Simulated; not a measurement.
# Run report: CH₆BFSSi, molecular dynamics (part 1 of 3)

CH₆BFSSi, computed with RKS r2SCANh-D4/def2-SVP.

It belongs to a series of runs on one base structure; here: dynamics from the highest image of the converged band. Figures and captions count atoms from 1; the log counts them from 0 in places.

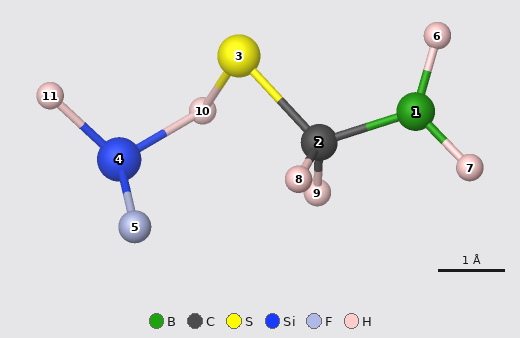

*The input geometry (ball-and-stick view, seen at a tilt; atoms are numbered from 1 in the order of the input).*

Bond lengths as drawn: B–C 1.56 Å, B–H 1.20 to 1.21 Å, C–H 1.11 Å, C–S 1.83 Å, F–Si 1.64 Å, H–S 1.60 Å and H–Si 1.50 to 1.66 Å.

Input
```yaml
crystal:
  periodic: [false, false, false]
  atoms:
    - { symbol: B, position_ang: [-0.732862, 1.593914, 1.37065] }
    - { symbol: C, position_ang: [-0.349761, 0.584159, 0.249171] }
    - { symbol: S, position_ang: [0.88988, -0.683465, 0.698984] }
    - { symbol: Si, position_ang: [0.64217, -1.926358, -1.407464] }
    - { symbol: F, position_ang: [0.651221, -0.648029, -2.433946] }
    - { symbol: H, position_ang: [-0.245087, 1.568205, 2.471165] }
    - { symbol: H, position_ang: [-1.549676, 2.438945, 1.096102] }
    - { symbol: H, position_ang: [0.021035, 1.160089, -0.618439] }
    - { symbol: H, position_ang: [-1.268012, 0.099284, -0.137659] }
    - { symbol: H, position_ang: [-0.057043, -1.82688, 0.093389] }
    - { symbol: H, position_ang: [2.063335, -2.416965, -1.361352] }
basis:
  gaussian: { orbitals: def2-SVP }
hamiltonian:
  xc: r2scanh
  dispersion: d4
md:
  timestep: 0.5
  n_steps: 200
  ensemble: nve
  temperature: 100.0
  initial_velocities: maxwell_boltzmann
  seed: 11073
```

Machine: 2 threads of Intel Xeon (Sapphire Rapids), 16 GiB of memory available, shared host.

Command:
```bash
dft run input.yaml --threads 2 --pin off --max-ram 3072MiB --backend cpu --events-out ev --progress --plain --runs-dir out
```

What the program printed
```
Engine: dft, x86_64-unknown-linux-gnu
Functional definition: r2SCANh
  parameter a = 0.1
  parameter k0 = 0.174
  parameter k1 = 0.065
  parameter a1 = 4.9479
  exchange = (1 - a)*r2scan_x(k0 = k0, k1 = k1, a1 = a1) + a*exact_x
  correlation = r2scan_c
1144 factors; integrals over basis functions are off by at most 3.8e-4 eV
mean field evaluation 1: about -23221.7911 eV, gradient 4.5e1 eV
mean field evaluation 2: about -23216.4767 eV, gradient 6.8e1 eV
mean field evaluation 4: about -23226.1761 eV, gradient 3.7e0 eV
mean field evaluation 8: about -23226.2185 eV, gradient 1.1e-1 eV
mean field evaluation 16: about -23226.2185 eV, gradient 1.3e-5 eV
mean field -23226.21852238 eV, -853.5477874012 hartree, gradient 1.3e-5 eV, S^2 0.000000; 0 other end points of the search recorded, 0 dependent functions left out
the calculation of the forces begins
reference -23226.21853248 eV, -853.5477877722 hartree; 28, 28 occupied and 80, 80 virtual orbitals, 1144 factors
md step     0: t =     0.00 fs  T =   100.0 K  F+E_penalty+E_count = -23226.28598320 eV  E_kin = 0.116334 eV  conserved = -23226.16964920 eV  (27 SCF iters)
these checks for a lower state are left out or cut short: starts, cluster_reference, orbital_swaps, neighbouring_geometries, increment
1144 factors; integrals over basis functions are off by at most 3.8e-4 eV
mean field -23226.21674304 eV, -853.5477220116 hartree, gradient 1.2e-5 eV, S^2 0.000000; 0 other end points of the search recorded, 0 dependent functions left out
the calculation of the forces begins
reference -23226.21675314 eV, -853.5477223827 hartree; 28, 28 occupied and 80, 80 virtual orbitals, 1144 factors
md step     1: t =     0.50 fs  T =    98.5 K  F+E_penalty+E_count = -23226.28421693 eV  E_kin = 0.114589 eV  conserved = -23226.16962825 eV  (25 SCF iters)
[... from here on the SCF iterations and repeated set-up lines of each step are left out, up to the last step ...]
md step     2: t =     1.00 fs  T =    94.1 K  F+E_penalty+E_count = -23226.27903499 eV  E_kin = 0.109458 eV  conserved = -23226.16957717 eV  (25 SCF iters)
md step     3: t =     1.50 fs  T =    87.4 K  F+E_penalty+E_count = -23226.27123574 eV  E_kin = 0.101728 eV  conserved = -23226.16950753 eV  (25 SCF iters)
md step     4: t =     2.00 fs  T =    79.5 K  F+E_penalty+E_count = -23226.26191040 eV  E_kin = 0.092476 eV  conserved = -23226.16943455 eV  (25 SCF iters)
md step     5: t =     2.50 fs  T =    71.2 K  F+E_penalty+E_count = -23226.25220906 eV  E_kin = 0.082837 eV  conserved = -23226.16937176 eV  (24 SCF iters)
md step     6: t =     3.00 fs  T =    63.4 K  F+E_penalty+E_count = -23226.24312608 eV  E_kin = 0.073797 eV  conserved = -23226.16932884 eV  (24 SCF iters)
md step     7: t =     3.50 fs  T =    56.8 K  F+E_penalty+E_count = -23226.23534461 eV  E_kin = 0.066034 eV  conserved = -23226.16931022 eV  (24 SCF iters)
md step     8: t =     4.00 fs  T =    51.4 K  F+E_penalty+E_count = -23226.22916425 eV  E_kin = 0.059849 eV  conserved = -23226.16931497 eV  (24 SCF iters)
md step     9: t =     4.50 fs  T =    47.4 K  F+E_penalty+E_count = -23226.22451440 eV  E_kin = 0.055177 eV  conserved = -23226.16933777 eV  (25 SCF iters)
md step    10: t =     5.00 fs  T =    44.4 K  F+E_penalty+E_count = -23226.22103907 eV  E_kin = 0.051669 eV  conserved = -23226.16937035 eV  (25 SCF iters)
md step    11: t =     5.50 fs  T =    42.0 K  F+E_penalty+E_count = -23226.21822926 eV  E_kin = 0.048826 eV  conserved = -23226.16940311 eV  (25 SCF iters)
md step    12: t =     6.00 fs  T =    39.7 K  F+E_penalty+E_count = -23226.21557644 eV  E_kin = 0.046150 eV  conserved = -23226.16942684 eV  (25 SCF iters)
md step    13: t =     6.50 fs  T =    37.2 K  F+E_penalty+E_count = -23226.21272022 eV  E_kin = 0.043286 eV  conserved = -23226.16943412 eV  (25 SCF iters)
md step    14: t =     7.00 fs  T =    34.5 K  F+E_penalty+E_count = -23226.20956425 eV  E_kin = 0.040143 eV  conserved = -23226.16942123 eV  (25 SCF iters)
md step    15: t =     7.50 fs  T =    31.8 K  F+E_penalty+E_count = -23226.20633178 eV  E_kin = 0.036943 eV  conserved = -23226.16938908 eV  (25 SCF iters)
md step    16: t =     8.00 fs  T =    29.4 K  F+E_penalty+E_count = -23226.20353998 eV  E_kin = 0.034194 eV  conserved = -23226.16934622 eV  (25 SCF iters)
md step    17: t =     8.50 fs  T =    28.0 K  F+E_penalty+E_count = -23226.20187384 eV  E_kin = 0.032569 eV  conserved = -23226.16930452 eV  (25 SCF iters)
md step    18: t =     9.00 fs  T =    28.1 K  F+E_penalty+E_count = -23226.20198950 eV  E_kin = 0.032711 eV  conserved = -23226.16927866 eV  (25 SCF iters)
md step    19: t =     9.50 fs  T =    30.1 K  F+E_penalty+E_count = -23226.20429098 eV  E_kin = 0.035012 eV  conserved = -23226.16927942 eV  (25 SCF iters)
md step    20: t =    10.00 fs  T =    33.9 K  F+E_penalty+E_count = -23226.20876399 eV  E_kin = 0.039454 eV  conserved = -23226.16930964 eV  (25 SCF iters)
md step    21: t =    10.50 fs  T =    39.2 K  F+E_penalty+E_count = -23226.21493252 eV  E_kin = 0.045570 eV  conserved = -23226.16936260 eV  (27 SCF iters)
md step    22: t =    11.00 fs  T =    45.2 K  F+E_penalty+E_count = -23226.22196323 eV  E_kin = 0.052539 eV  conserved = -23226.16942431 eV  (25 SCF iters)
md step    23: t =    11.50 fs  T =    51.1 K  F+E_penalty+E_count = -23226.22888149 eV  E_kin = 0.059403 eV  conserved = -23226.16947875 eV  (25 SCF iters)
md step    24: t =    12.00 fs  T =    56.1 K  F+E_penalty+E_count = -23226.23481884 eV  E_kin = 0.065305 eV  conserved = -23226.16951373 eV  (25 SCF iters)
md step    25: t =    12.50 fs  T =    59.9 K  F+E_penalty+E_count = -23226.23920494 eV  E_kin = 0.069681 eV  conserved = -23226.16952421 eV  (25 SCF iters)
md step    26: t =    13.00 fs  T =    62.2 K  F+E_penalty+E_count = -23226.24185039 eV  E_kin = 0.072338 eV  conserved = -23226.16951262 eV  (25 SCF iters)
md step    27: t =    13.50 fs  T =    63.1 K  F+E_penalty+E_count = -23226.24291514 eV  E_kin = 0.073429 eV  conserved = -23226.16948627 eV  (25 SCF iters)
md step    28: t =    14.00 fs  T =    63.0 K  F+E_penalty+E_count = -23226.24279873 eV  E_kin = 0.073345 eV  conserved = -23226.16945388 eV  (25 SCF iters)
md step    29: t =    14.50 fs  T =    62.4 K  F+E_penalty+E_count = -23226.24200460 eV  E_kin = 0.072582 eV  conserved = -23226.16942300 eV  (24 SCF iters)
md step    30: t =    15.00 fs  T =    61.6 K  F+E_penalty+E_count = -23226.24102080 eV  E_kin = 0.071622 eV  conserved = -23226.16939849 eV  (25 SCF iters)
md step    31: t =    15.50 fs  T =    60.9 K  F+E_penalty+E_count = -23226.24023950 eV  E_kin = 0.070857 eV  conserved = -23226.16938273 eV  (25 SCF iters)
md step    32: t =    16.00 fs  T =    60.6 K  F+E_penalty+E_count = -23226.23991608 eV  E_kin = 0.070540 eV  conserved = -23226.16937632 eV  (25 SCF iters)
md step    33: t =    16.50 fs  T =    60.8 K  F+E_penalty+E_count = -23226.24015707 eV  E_kin = 0.070778 eV  conserved = -23226.16937885 eV  (25 SCF iters)
md step    34: t =    17.00 fs  T =    61.5 K  F+E_penalty+E_count = -23226.24092582 eV  E_kin = 0.071536 eV  conserved = -23226.16938975 eV  (25 SCF iters)
md step    35: t =    17.50 fs  T =    62.5 K  F+E_penalty+E_count = -23226.24205801 eV  E_kin = 0.072652 eV  conserved = -23226.16940639 eV  (25 SCF iters)
md step    36: t =    18.00 fs  T =    63.5 K  F+E_penalty+E_count = -23226.24329583 eV  E_kin = 0.073870 eV  conserved = -23226.16942601 eV  (26 SCF iters)
md step    37: t =    18.50 fs  T =    64.4 K  F+E_penalty+E_count = -23226.24433868 eV  E_kin = 0.074895 eV  conserved = -23226.16944393 eV  (25 SCF iters)
md step    38: t =    19.00 fs  T =    64.9 K  F+E_penalty+E_count = -23226.24491802 eV  E_kin = 0.075463 eV  conserved = -23226.16945463 eV  (25 SCF iters)
md step    39: t =    19.50 fs  T =    64.8 K  F+E_penalty+E_count = -23226.24488386 eV  E_kin = 0.075431 eV  conserved = -23226.16945315 eV  (25 SCF iters)
md step    40: t =    20.00 fs  T =    64.3 K  F+E_penalty+E_count = -23226.24428028 eV  E_kin = 0.074843 eV  conserved = -23226.16943683 eV  (25 SCF iters)
md step    41: t =    20.50 fs  T =    63.6 K  F+E_penalty+E_count = -23226.24337969 eV  E_kin = 0.073972 eV  conserved = -23226.16940782 eV  (25 SCF iters)
md step    42: t =    21.00 fs  T =    63.0 K  F+E_penalty+E_count = -23226.24264702 eV  E_kin = 0.073274 eV  conserved = -23226.16937296 eV  (25 SCF iters)
md step    43: t =    21.50 fs  T =    63.0 K  F+E_penalty+E_count = -23226.24263151 eV  E_kin = 0.073289 eV  conserved = -23226.16934220 eV  (28 SCF iters)
md step    44: t =    22.00 fs  T =    64.0 K  F+E_penalty+E_count = -23226.24381274 eV  E_kin = 0.074488 eV  conserved = -23226.16932501 eV  (25 SCF iters)
md step    45: t =    22.50 fs  T =    66.3 K  F+E_penalty+E_count = -23226.24645582 eV  E_kin = 0.077130 eV  conserved = -23226.16932609 eV  (25 SCF iters)
md step    46: t =    23.00 fs  T =    69.8 K  F+E_penalty+E_count = -23226.25053709 eV  E_kin = 0.081193 eV  conserved = -23226.16934402 eV  (25 SCF iters)
md step    47: t =    23.50 fs  T =    74.3 K  F+E_penalty+E_count = -23226.25577203 eV  E_kin = 0.086402 eV  conserved = -23226.16937047 eV  (25 SCF iters)
md step    48: t =    24.00 fs  T =    79.4 K  F+E_penalty+E_count = -23226.26174063 eV  E_kin = 0.092346 eV  conserved = -23226.16939428 eV  (25 SCF iters)
md step    49: t =    24.50 fs  T =    84.8 K  F+E_penalty+E_count = -23226.26806012 eV  E_kin = 0.098655 eV  conserved = -23226.16940521 eV  (25 SCF iters)
md step    50: t =    25.00 fs  T =    90.4 K  F+E_penalty+E_count = -23226.27454571 eV  E_kin = 0.105149 eV  conserved = -23226.16939692 eV  (28 SCF iters)
md step    51: t =    25.50 fs  T =    96.2 K  F+E_penalty+E_count = -23226.28131302 eV  E_kin = 0.111945 eV  conserved = -23226.16936803 eV  (28 SCF iters)
md step    52: t =    26.00 fs  T =   102.7 K  F+E_penalty+E_count = -23226.28880426 eV  E_kin = 0.119483 eV  conserved = -23226.16932152 eV  (28 SCF iters)
md step    53: t =    26.50 fs  T =   110.4 K  F+E_penalty+E_count = -23226.29774596 eV  E_kin = 0.128483 eV  conserved = -23226.16926306 eV  (28 SCF iters)
md step    54: t =    27.00 fs  T =   120.2 K  F+E_penalty+E_count = -23226.30906179 eV  E_kin = 0.139862 eV  conserved = -23226.16919935 eV  (28 SCF iters)
md step    55: t =    27.50 fs  T =   132.9 K  F+E_penalty+E_count = -23226.32376670 eV  E_kin = 0.154630 eV  conserved = -23226.16913686 eV  (28 SCF iters)
md step    56: t =    28.00 fs  T =   149.4 K  F+E_penalty+E_count = -23226.34286391 eV  E_kin = 0.173783 eV  conserved = -23226.16908091 eV  (27 SCF iters)
md step    57: t =    28.50 fs  T =   170.4 K  F+E_penalty+E_count = -23226.36726107 eV  E_kin = 0.198226 eV  conserved = -23226.16903485 eV  (27 SCF iters)
md step    58: t =    29.00 fs  T =   196.6 K  F+E_penalty+E_count = -23226.39771677 eV  E_kin = 0.228718 eV  conserved = -23226.16899911 eV  (27 SCF iters)
md step    59: t =    29.50 fs  T =   228.5 K  F+E_penalty+E_count = -23226.43482737 eV  E_kin = 0.265855 eV  conserved = -23226.16897196 eV  (27 SCF iters)
md step    60: t =    30.00 fs  T =   266.6 K  F+E_penalty+E_count = -23226.47905439 eV  E_kin = 0.310105 eV  conserved = -23226.16894897 eV  (27 SCF iters)
md step    61: t =    30.50 fs  T =   311.1 K  F+E_penalty+E_count = -23226.53079202 eV  E_kin = 0.361866 eV  conserved = -23226.16892591 eV  (27 SCF iters, 3 dispersion substeps)
md step    62: t =    31.00 fs  T =   362.4 K  F+E_penalty+E_count = -23226.59045240 eV  E_kin = 0.421555 eV  conserved = -23226.16889690 eV  (27 SCF iters, 3 dispersion substeps)
md step    63: t =    31.50 fs  T =   420.9 K  F+E_penalty+E_count = -23226.65855804 eV  E_kin = 0.489698 eV  conserved = -23226.16885960 eV  (27 SCF iters, 3 dispersion substeps)
md step    64: t =    32.00 fs  T =   487.4 K  F+E_penalty+E_count = -23226.73579296 eV  E_kin = 0.566976 eV  conserved = -23226.16881689 eV  (27 SCF iters, 3 dispersion substeps)
md step    65: t =    32.50 fs  T =   562.3 K  F+E_penalty+E_count = -23226.82297691 eV  E_kin = 0.654197 eV  conserved = -23226.16877986 eV  (27 SCF iters, 3 dispersion substeps)
md step    66: t =    33.00 fs  T =   646.5 K  F+E_penalty+E_count = -23226.92092395 eV  E_kin = 0.752156 eV  conserved = -23226.16876786 eV  (27 SCF iters, 3 dispersion substeps)
md step    67: t =    33.50 fs  T =   740.4 K  F+E_penalty+E_count = -23227.03017909 eV  E_kin = 0.861373 eV  conserved = -23226.16880576 eV  (30 SCF iters, 3 dispersion substeps)
md step    68: t =    34.00 fs  T =   843.9 K  F+E_penalty+E_count = -23227.15066277 eV  E_kin = 0.981741 eV  conserved = -23226.16892218 eV  (30 SCF iters, 3 dispersion substeps)
md step    69: t =    34.50 fs  T =   956.0 K  F+E_penalty+E_count = -23227.28128429 eV  E_kin = 1.112148 eV  conserved = -23226.16913644 eV  (30 SCF iters, 3 dispersion substeps)
md step    70: t =    35.00 fs  T =  1074.7 K  F+E_penalty+E_count = -23227.41966773 eV  E_kin = 1.250216 eV  conserved = -23226.16945183 eV  (30 SCF iters, 3 dispersion substeps)
md step    71: t =    35.50 fs  T =  1196.8 K  F+E_penalty+E_count = -23227.56209815 eV  E_kin = 1.392246 eV  conserved = -23226.16985166 eV  (30 SCF iters, 3 dispersion substeps)
md step    72: t =    36.00 fs  T =  1318.1 K  F+E_penalty+E_count = -23227.70374855 eV  E_kin = 1.533449 eV  conserved = -23226.17029946 eV  (25 SCF iters, 3 dispersion substeps)
md step    73: t =    36.50 fs  T =  1434.2 K  F+E_penalty+E_count = -23227.83918701 eV  E_kin = 1.668445 eV  conserved = -23226.17074239 eV  (26 SCF iters, 3 dispersion substeps)
md step    74: t =    37.00 fs  T =  1540.3 K  F+E_penalty+E_count = -23227.96307429 eV  E_kin = 1.791946 eV  conserved = -23226.17112850 eV  (26 SCF iters, 3 dispersion substeps)
md step    75: t =    37.50 fs  T =  1632.7 K  F+E_penalty+E_count = -23228.07086056 eV  E_kin = 1.899439 eV  conserved = -23226.17142206 eV  (26 SCF iters, 3 dispersion substeps)
md step    76: t =    38.00 fs  T =  1708.6 K  F+E_penalty+E_count = -23228.15927935 eV  E_kin = 1.987673 eV  conserved = -23226.17160601 eV  (26 SCF iters, 3 dispersion substeps)
md step    77: t =    38.50 fs  T =  1766.4 K  F+E_penalty+E_count = -23228.22657337 eV  E_kin = 2.054893 eV  conserved = -23226.17168073 eV  (25 SCF iters, 3 dispersion substeps)
md step    78: t =    39.00 fs  T =  1805.8 K  F+E_penalty+E_count = -23228.27245878 eV  E_kin = 2.100794 eV  conserved = -23226.17166469 eV  (26 SCF iters, 3 dispersion substeps)
md step    79: t =    39.50 fs  T =  1827.7 K  F+E_penalty+E_count = -23228.29785391 eV  E_kin = 2.126271 eV  conserved = -23226.17158284 eV  (25 SCF iters, 3 dispersion substeps)
md step    80: t =    40.00 fs  T =  1833.6 K  F+E_penalty+E_count = -23228.30450778 eV  E_kin = 2.133047 eV  conserved = -23226.17146108 eV  (25 SCF iters, 3 dispersion substeps)
md step    81: t =    40.50 fs  T =  1825.2 K  F+E_penalty+E_count = -23228.29462842 eV  E_kin = 2.123308 eV  conserved = -23226.17132087 eV  (26 SCF iters, 3 dispersion substeps)
md step    82: t =    41.00 fs  T =  1804.6 K  F+E_penalty+E_count = -23228.27057330 eV  E_kin = 2.099393 eV  conserved = -23226.17118036 eV  (25 SCF iters, 3 dispersion substeps)
md step    83: t =    41.50 fs  T =  1773.8 K  F+E_penalty+E_count = -23228.23460773 eV  E_kin = 2.063558 eV  conserved = -23226.17104961 eV  (25 SCF iters, 3 dispersion substeps)
md step    84: t =    42.00 fs  T =  1734.5 K  F+E_penalty+E_count = -23228.18877407 eV  E_kin = 2.017843 eV  conserved = -23226.17093125 eV  (26 SCF iters, 3 dispersion substeps)
md step    85: t =    42.50 fs  T =  1688.3 K  F+E_penalty+E_count = -23228.13486181 eV  E_kin = 1.964037 eV  conserved = -23226.17082454 eV  (26 SCF iters, 3 dispersion substeps)
md step    86: t =    43.00 fs  T =  1636.4 K  F+E_penalty+E_count = -23228.07443794 eV  E_kin = 1.903712 eV  conserved = -23226.17072592 eV  (30 SCF iters, 3 dispersion substeps)
md step    87: t =    43.50 fs  T =  1580.2 K  F+E_penalty+E_count = -23228.00892570 eV  E_kin = 1.838296 eV  conserved = -23226.17062934 eV  (30 SCF iters, 3 dispersion substeps)
md step    88: t =    44.00 fs  T =  1520.8 K  F+E_penalty+E_count = -23227.93971173 eV  E_kin = 1.769182 eV  conserved = -23226.17052934 eV  (30 SCF iters, 3 dispersion substeps)
md step    89: t =    44.50 fs  T =  1459.4 K  F+E_penalty+E_count = -23227.86823635 eV  E_kin = 1.697811 eV  conserved = -23226.17042517 eV  (30 SCF iters, 3 dispersion substeps)
md step    90: t =    45.00 fs  T =  1397.4 K  F+E_penalty+E_count = -23227.79601874 eV  E_kin = 1.625701 eV  conserved = -23226.17031821 eV  (30 SCF iters, 3 dispersion substeps)
md step    91: t =    45.50 fs  T =  1336.2 K  F+E_penalty+E_count = -23227.72462198 eV  E_kin = 1.554406 eV  conserved = -23226.17021563 eV  (30 SCF iters, 3 dispersion substeps)
md step    92: t =    46.00 fs  T =  1276.9 K  F+E_penalty+E_count = -23227.65554358 eV  E_kin = 1.485415 eV  conserved = -23226.17012818 eV  (30 SCF iters, 3 dispersion substeps)
md step    93: t =    46.50 fs  T =  1220.6 K  F+E_penalty+E_count = -23227.59005389 eV  E_kin = 1.419987 eV  conserved = -23226.17006655 eV  (30 SCF iters, 3 dispersion substeps)
md step    94: t =    47.00 fs  T =  1168.2 K  F+E_penalty+E_count = -23227.52903450 eV  E_kin = 1.358997 eV  conserved = -23226.17003709 eV  (30 SCF iters, 3 dispersion substeps)
md step    95: t =    47.50 fs  T =  1119.9 K  F+E_penalty+E_count = -23227.47287018 eV  E_kin = 1.302826 eV  conserved = -23226.17004381 eV  (31 SCF iters, 3 dispersion substeps)
md step    96: t =    48.00 fs  T =  1075.6 K  F+E_penalty+E_count = -23227.42142469 eV  E_kin = 1.251344 eV  conserved = -23226.17008060 eV  (30 SCF iters, 3 dispersion substeps)
md step    97: t =    48.50 fs  T =  1035.0 K  F+E_penalty+E_count = -23227.37415446 eV  E_kin = 1.204020 eV  conserved = -23226.17013431 eV  (30 SCF iters, 3 dispersion substeps)
md step    98: t =    49.00 fs  T =   997.2 K  F+E_penalty+E_count = -23227.33031544 eV  E_kin = 1.160122 eV  conserved = -23226.17019350 eV  (30 SCF iters, 3 dispersion substeps)
md step    99: t =    49.50 fs  T =   961.8 K  F+E_penalty+E_count = -23227.28914516 eV  E_kin = 1.118897 eV  conserved = -23226.17024817 eV  (30 SCF iters, 3 dispersion substeps)
md step   100: t =    50.00 fs  T =   928.1 K  F+E_penalty+E_count = -23227.24999871 eV  E_kin = 1.079704 eV  conserved = -23226.17029519 eV  (31 SCF iters, 3 dispersion substeps)
md step   101: t =    50.50 fs  T =   895.8 K  F+E_penalty+E_count = -23227.21245097 eV  E_kin = 1.042126 eV  conserved = -23226.17032525 eV  (31 SCF iters, 3 dispersion substeps)
md step   102: t =    51.00 fs  T =   864.9 K  F+E_penalty+E_count = -23227.17646066 eV  E_kin = 1.006132 eV  conserved = -23226.17032871 eV  (31 SCF iters, 3 dispersion substeps)
md step   103: t =    51.50 fs  T =   835.8 K  F+E_penalty+E_count = -23227.14261222 eV  E_kin = 0.972340 eV  conserved = -23226.17027234 eV  (26 SCF iters, 3 dispersion substeps)
md step   104: t =    52.00 fs  T =   810.1 K  F+E_penalty+E_count = -23227.11256152 eV  E_kin = 0.942435 eV  conserved = -23226.17012619 eV  (31 SCF iters, 3 dispersion substeps)
md step   105: t =    52.50 fs  T =   790.6 K  F+E_penalty+E_count = -23227.08953718 eV  E_kin = 0.919686 eV  conserved = -23226.16985150 eV  (31 SCF iters, 3 dispersion substeps)
md step   106: t =    53.00 fs  T =   781.6 K  F+E_penalty+E_count = -23227.07874620 eV  E_kin = 0.909286 eV  conserved = -23226.16946046 eV  (30 SCF iters, 3 dispersion substeps)
```

Cost: the r2SCANh-D4/def2-SVP dynamics run behind this (11 atoms in its input) took 8.3 min of wall time on 2 threads of Intel Xeon Platinum 8488C (Sapphire Rapids). The machine was shared, so the time is rough. The program was a development build.
